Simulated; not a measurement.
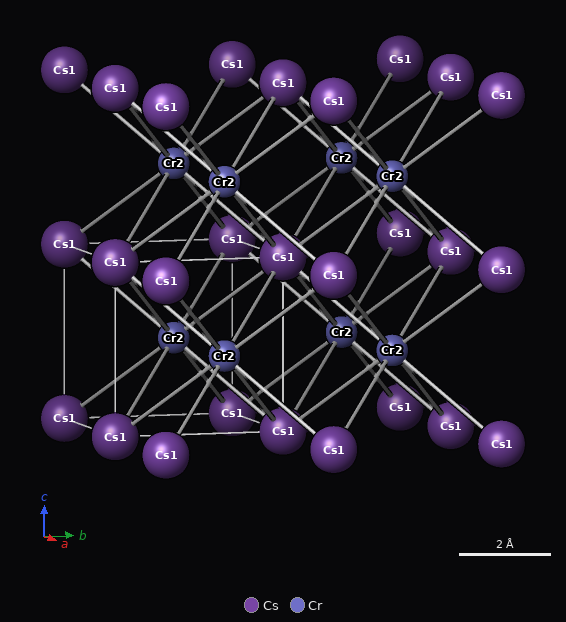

The structure as given in the input (ball-and-stick view of the cell of the calculation, repeated 2 × 2 × 2, seen slightly off an axis; atoms are numbered from 1 in the order of the input). Near neighbours in the crystal (not all of them lie inside the picture): Cs has 8 Cr at 3.37 Å; Cr has 8 Cs at 3.37 Å.

Single-point calculation of CsCr

System: CsCr (2 atoms in the cell).
Method: DFT PBE, scalar-relativistic, plane waves, PAW, spin-polarised.

The structure was made by swapping elements on the sites of another compound; it need not be a known phase. It belongs to a series of runs on one base structure; here: caesium chloride type (Pm-3m, No. 221). Figures and captions count atoms from 1; the log counts them from 0 in places.

Input file:
```yaml
crystal:
  lattice:
    - [3.8867304651, 0.0, 0.0]
    - [0.0, 3.8867304651, 0.0]
    - [0.0, 0.0, 3.8867304651]
  atoms:
    - { symbol: Cs, position: [0.0, 0.0, 0.0] }
    - { symbol: Cr, position: [0.5, 0.5, 0.5], spin: 3.0 }
basis:
  ecutwfc: 420
kpoints:
  mp_grid: { grid: [6, 6, 6] }
hamiltonian:
  xc: pbe
scf:
  occupations: { method: gaussian, width: 0.1 }
  lower_state_search: "off"
output:
  forces: true
  stress: true
  eigenvalues: true
  populations: true
magnetization:
  spin_polarized: true
```

Hardware: 1 thread of Intel Xeon @ 2.50GHz (Skylake/Cascade Lake), 192 GiB of memory available, shared host.

Launched with:
```bash
dft run input.yaml --threads 1 --pin off --max-ram 2560MiB --backend cpu --events-out ev --progress --plain --runs-dir out
```

Log:
```
Engine: dft, x86_64-unknown-linux-gnu
Pseudopotentials: kind: paw
Pseudopotential: Cs, paw, valence charge 9, recommended cutoff 420 eV (normal), Cs.paw
Pseudopotential: Cr, paw, valence charge 14, recommended cutoff 420 eV (normal), Cr.paw
Functional definition: PBE
  parameter kappa = 0.804
  parameter beta = 0.06672455060314922
  exchange = pbe_x(kappa = kappa, mu = beta*pi^2/3)
  correlation = pbe_c(beta = beta)
Crystal: 2 atoms, lattice volume = 58.716 Å³
Basis set: ecut = 420 eV, 1189 PW (Γ), exchange–correlation on 54×54×54 points (8 copies of the dense FFT grid, shifted against one another)
Bands: 17, of which v1, the nominal top of the filled ones, is band 12 counted from 1 (11 counted from 0)
Symmetry: 48 space group operations
Space group: Pm-3m (ITA 221), of the structure as read, at distance tolerance 3.9e-5 Å
Magnetic group: BNS 221.92 (UNI 1594), of the structure as read, at distance tolerance 3.9e-5 Å
k-points: 20 of 216
Non-local potential: Cs, projectors of the file, l = 0: 3, l = 1: 2, l = 2: 2, l = 3: 2
Non-local potential: Cr, projectors of the file, l = 0: 3, l = 1: 2, l = 2: 3, l = 3: 1
PAW form: soft (Blöchl's): semilocal exchange-correlation on the pseudo side does not see the compensation charge
PAW one-centre angular grid: Cs, 194 points (default); XC on 64 Gauss nodes
PAW one-centre angular grid: Cr, 590 points (default); XC on 64 Gauss nodes
Initial density: superposition of atomic densities (chi_scale 0.1, normalization cell, long waves kept (reshape's long-wave potential 0.00 eV rms))
Starting moments: Σ|m| = 3 μB on 1 of 2 sites
Initial wavefunctions: pseudopotential atomic-orbital guess
Functional: x = pbe(κ = 0.804, μ = 0.2195149727645171), c = pbe(β = 0.06672455060314922)
SCF iter   1: F=—  HF=-9047.767190 eV  |F-HF|=—  |Δ(HF+E_count)|=         —  Δρ=1.54e-1 (↑1.54e-1 ↓6.58e-2)  dr2=3.81e1  dr2_m=1.11e0  M=2.024 μB ∫|m|=2.043 μB  β_m=0.30  ethr=3.10e-3  ⟨swp⟩=5.6  Hψ=3526  notcnv=0
preconditioner: auto → Kerker (q_TF=auto, 2.334 Å⁻¹)  [metal: Δε(μ)=0.012 eV  Ē_g=7.702 eV  σ=0.100 eV  W_gap=0.07  n_scr=18 (ndim 8)  ℏωp=17.5 eV  f_vac=0.000  D(μ)=6.43/eV (n_scr^D=80)]
spin=Collinear: Kerker preconditioning applied to the charge; magnetization (m = ρ↑ − ρ↓) channel mixes plain (no charge-response kernel on spin).
SCF iter   2: F=—  HF=-9045.073604 eV  |F-HF|=—  |Δ(HF+E_count)|=    2.69e0  Δρ=1.15e-1 (↑1.15e-1 ↓3.75e-2)  dr2=3.24e0  dr2_m=2.93e0  M=4.773 μB ∫|m|=4.773 μB  β_m=0.30  ethr=3.10e-3  ⟨swp⟩=3.1  Hψ=1959  notcnv=0  defer=31
Mixer restart at iter 2: flushing history
spin-set hold released at iteration 2 (the charge has settled, or the pull on large starting moments outlasts its swing): the magnetisation degrees of freedom join the quasi-Newton model from the next iteration; the mixer history was flushed
SCF iter   3: F=—  HF=-9044.713128 eV  |F-HF|=—  |Δ(HF+E_count)|=   3.60e-1  Δρ=4.28e-2 (↑4.28e-2 ↓3.85e-2)  dr2=2.94e-2  dr2_m=8.75e-1  M=4.845 μB ∫|m|=4.845 μB  β_m=0.38  ethr=3.10e-3  ⟨swp⟩=2.5  Hψ=1562  notcnv=0  defer=31
SCF iter   4: F=—  HF=-9044.936311 eV  |F-HF|=—  |Δ(HF+E_count)|=   2.23e-1  Δρ=3.49e-2 (↑3.49e-2 ↓2.15e-2)  dr2=9.45e-2  dr2_m=4.20e-1  M=5.012 μB ∫|m|=5.013 μB  β_m=0.59  ethr=1.28e-4  ⟨swp⟩=2.1  Hψ=1197  notcnv=0  defer=29
SCF iter   5: F=—  HF=-9045.045949 eV  |F-HF|=—  |Δ(HF+E_count)|=   1.10e-1  Δρ=4.80e-3 (↑1.74e-3 ↓4.80e-3)  dr2=1.02e-2  dr2_m=5.47e-3  M=5.130 μB ∫|m|=5.130 μB  β_m=0.61  ethr=1.28e-4  ⟨swp⟩=2.4  Hψ=1298  notcnv=0  defer=29
SCF iter   6: F=—  HF=-9045.046041 eV  |F-HF|=—  |Δ(HF+E_count)|=   9.23e-5  Δρ=1.36e-3 (↑1.36e-3 ↓5.72e-4)  dr2=8.93e-4  dr2_m=4.43e-4  M=5.106 μB ∫|m|=5.106 μB  β_m=0.71  ethr=4.44e-5  ⟨swp⟩=2.0  Hψ=937  notcnv=0  defer=32
SCF iter   7: F=—  HF=-9045.046410 eV  |F-HF|=—  |Δ(HF+E_count)|=   3.69e-4  Δρ=2.58e-4 (↑2.58e-4 ↓2.48e-4)  dr2=5.14e-5  dr2_m=2.13e-5  M=5.120 μB ∫|m|=5.120 μB  β_m=0.86  ethr=3.88e-6  ⟨swp⟩=2.0  Hψ=805  notcnv=0  defer=32
SCF iter   8: F=—  HF=-9045.046541 eV  |F-HF|=—  |Δ(HF+E_count)|=   1.31e-4  Δρ=1.53e-4 (↑1.53e-4 ↓5.01e-5)  dr2=7.86e-6  dr2_m=5.41e-6  M=5.134 μB ∫|m|=5.134 μB  β_m=0.93  ethr=2.23e-7  ⟨swp⟩=2.5  Hψ=1056  notcnv=0  defer=32
SCF iter   9: F=—  HF=-9045.046542 eV  |F-HF|=—  |Δ(HF+E_count)|=   1.01e-6  Δρ=3.28e-5 (↑3.28e-5 ↓7.94e-6)  dr2=6.26e-7  dr2_m=2.01e-7  M=5.134 μB ∫|m|=5.135 μB  β_m=0.96  ethr=3.42e-8  ⟨swp⟩=2.0  Hψ=764  notcnv=0  defer=32
SCF iter  10: F=-9045.046542 eV  HF=-9045.046542 eV  |F-HF|=2.24e-8  |Δ(HF+E_count)|=   7.39e-8  Δρ=7.07e-6 (↑7.07e-6 ↓1.79e-6)  dr2=4.18e-8  dr2_m=8.05e-9  M=5.135 μB ∫|m|=5.135 μB  ethr=4.35e-10  ⟨swp⟩=6.8  Hψ=3033  notcnv=0
SCF 1 converged in 10 iterations: F = -9045.046542 eV  dr2 = 4.18e-8
  greatest PAW one-centre occupation: 1.000 electrons in one spin orbital (limit 2), on the Cr atom at site 1 (counted from 0), in its partial waves of l = 0
```

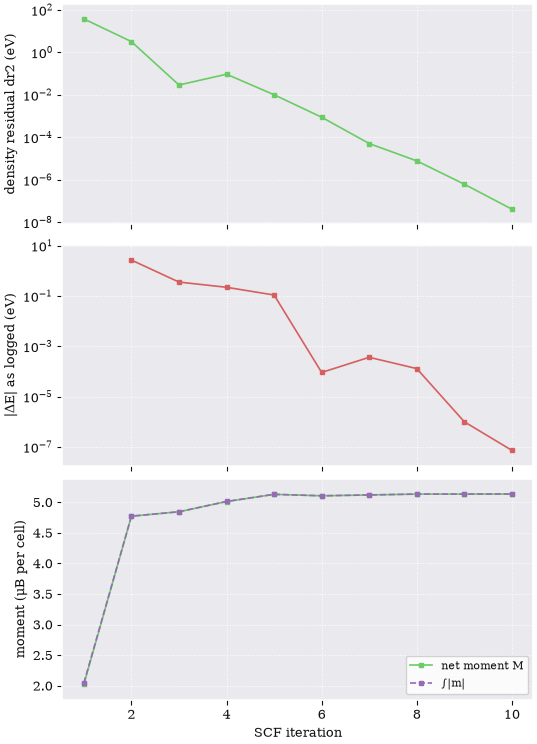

Convergence of the self-consistent field: density residual dr2, size of the energy change and magnetic moment against the SCF iteration. The residual comes down, with one marked jump up, by a factor of about 3, at step 4. The net moment goes from 2.0 to 5.1 μB per cell.

```
SCF converged after 10 iterations
Magnetization: 5.1345 μB (14.0673 up, 8.9327 down)
Absolute magnetization: 5.1346 μB (∫|ρ↑−ρ↓|, with the PAW one-centre terms)
Spin contamination: 0.0135 ħ² per cell (⟨S²⟩ above its minimum at these occupations)
Per-site moments (μB) at R_I (Å): [(0.13613652130304713, 1.3884780196812962), (4.505808838557847, 1.3884780196812962)]
Free energy (F): -9045.046542 eV
Harris-Foulkes:  -9045.046542 eV  (|F-HF|=2.24e-8)
Internal energy: -9045.039782 eV  (E = F + TS)
E sigma→0 (E₀):  -9045.043162 eV
Entropy (-TS):   -0.006760 eV (-3.380 meV/atom)
Fermi energy:    9.794494 eV
--- Per-component energies (eV) ---
  E_band       = -279.681739
  E_kinetic    = 488.867572
  E_local      = -2170.096896  (includes V_loc(G=0)·N_el)
  E_nonlocal   = 120.858386
  E_hartree    = 928.645589
  E_xc         = -312.395336
  E_vxc        = -302.650905  (∫ρ·V_xc dr)
  E_paw        = -6270.701615  (= ΣΔE_a)
  E_vpaw       = -273.962469  (= ΣTr[D̂ρ^β])
  E_aug_tail   = 0.000395  (compensation charges beyond the density's cutoff)
  E_ewald      = -1830.217877
  E_smearing   = -0.006760  (= −TS)
  E_closure    = 0.000000  (closes the sum)
  Σ components = -9045.046542   (vs F -9045.046542, Δ=0.00e0)
--- Forces (eV/Å), atoms counted from 1 ---
  atom   1  Cs     0.00000000    -0.00000000    -0.00000000
  atom   2  Cr     0.00000000     0.00000000    -0.00000000
  max |Σ_I F_I| component: 4.21e-29 eV/Å
--- Stress (GPa, compression-positive) ---
        9.191081      -0.000000       0.000000
       -0.000000       9.191081       0.000000
        0.000000       0.000000       9.191081
  P = ⅓ Tr σ = 9.1911 GPa (91.911 kbar)
--- Band table (eV; the first three rows and the last of 40) ---
  k-point 0 ↑: bands = ["-62.7044", "-34.1212", "-34.1212", "-34.1212", "-13.0254", "0.6538", "0.6538", "0.6538", "5.8335", "7.5251", "7.5251", "8.5861", "8.5861", "8.5861", "12.4056", "12.4056", "15.6970"]
  k-point 1 ↑: bands = ["-62.7044", "-34.1223", "-34.1211", "-34.1211", "-12.9868", "0.1348", "0.6867", "0.6867", "6.4169", "7.6192", "7.8090", "8.5962", "8.5962", "8.6038", "12.3228", "12.4384", "14.5888"]
  k-point 2 ↑: bands = ["-62.7043", "-34.1244", "-34.1210", "-34.1210", "-12.9073", "-0.6864", "0.7536", "0.7536", "7.6331", "7.8266", "8.3123", "8.6348", "8.6348", "8.6398", "11.2318", "12.1239", "13.2841"]
  k-point 19 ↓: bands = ["-58.6061", "-30.0759", "-30.0759", "-30.0759", "-12.5175", "-0.2477", "-0.2477", "-0.2477", "9.8831", "9.8831", "9.8831", "12.2305", "12.2305", "12.2305", "12.7132", "12.7132", "13.0153"]
--- Löwdin populations: 2 sites ---
  site symbol       q [e]    m [muB]
     0     Cs      8.4070     0.1034
     1     Cr     14.2566     4.9213
  spilling = 0.014623 (of n_electrons = 23.000000)
```

File populations.tsv:
```
# site	symbol	l	j	q_up	q_dn
# orbitals = lowdin
# n_electrons = 23.000000
# spilling = 0.014623
0	Cs	0_5S	-	0.955777	0.945722
0	Cs	0_6S	-	0.328891	0.290213
0	Cs	1_5P	-	2.970578	2.915864
1	Cr	0_3S	-	0.996349	0.996578
1	Cr	0_4S	-	0.729200	0.512060
1	Cr	1_3P	-	2.998423	2.997597
1	Cr	2_3D	-	4.864990	0.161433
```

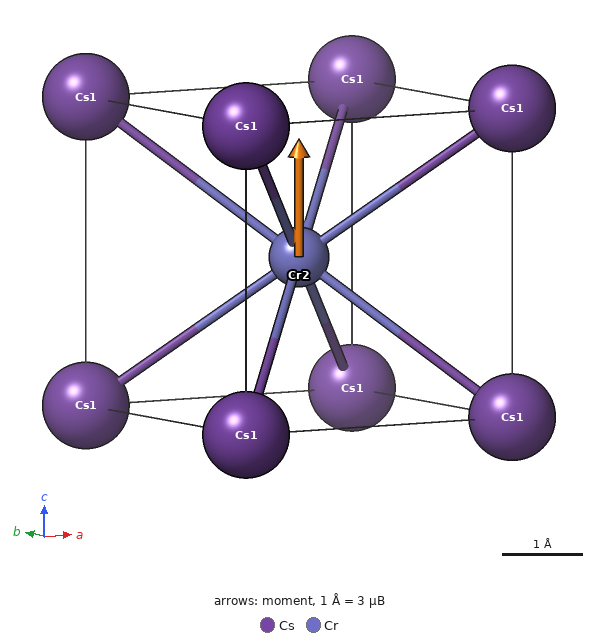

Magnetic moments of the sites as orange arrows (ball-and-stick view of the cell of the calculation, seen at an oblique angle; atoms are numbered from 1 in the order of the input); small moments hardly show. The run is collinear, so the axis drawn is arbitrary. Site moments: Cr2 (4.51 μB); Cs1 (0.14 μB). They are counted near the atoms and needn't add up to the moment of the cell.

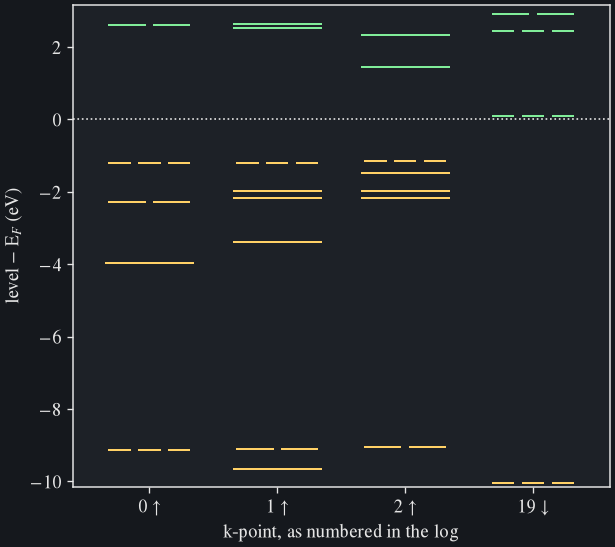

Kohn–Sham levels near the Fermi level (dotted) at the few k-points that the log prints; levels within 0.02 eV of each other stand side by side. The system is metallic on the full mesh.

Summary:

```csv
quantity,value
outcome,converged
space group (tolerance 0.01 Å),Pm-3m (221)
electrons treated,23
free energy,−9045.0465 eV
Fermi energy,9.794 eV
gap on the k-point mesh,none (metallic)
net moment of the cell,5.13 μB
integrated absolute moment,5.13 μB
pressure,9.19 GPa
largest force (length of the vector),under 0.001 eV/Å
wall time,8.3 s
peak memory,0.36 GiB
```

Remarks:

The cell is under a pressure of 9.2 GPa at this level, so it is not at its equilibrium volume.
